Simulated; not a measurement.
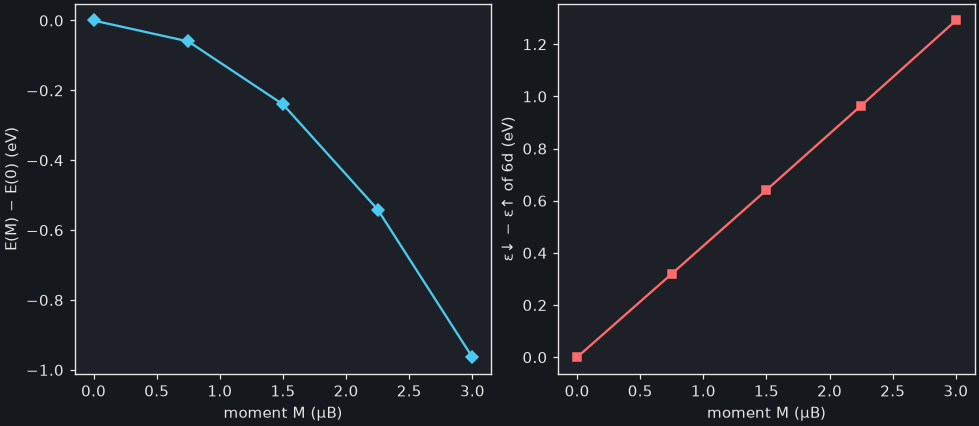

For Db in [Rn] 5f14 6d3 7s2, the spin moment of the 6d shell is fixed at a series of values. All numbers are computed, not measured: scalar-relativistic Kohn-Sham, LDA (Slater exchange, Perdew-Wang correlation), spin-polarised, spherical densities, point nucleus (the in-house radial solver). The plot shows the energy and the exchange splitting.

Question: Describe both curves.

Answer: The energy falls with the moment, to −0.964 eV at M = 3 μB, the largest moment run, in line with Hund's first rule (at fractional spins the functional's fractional-spin error adds to the fall). A fit E = −I M²/4 gives an exchange integral I of about 0.43 eV, and the exchange splitting grows nearly in proportion to M, to 1.29 eV (0.43 eV per μB).

Cost: 5 timed runs behind this took 0.54 to 0.58 s of wall time each (median 0.56 s), on one thread (processor not recorded).
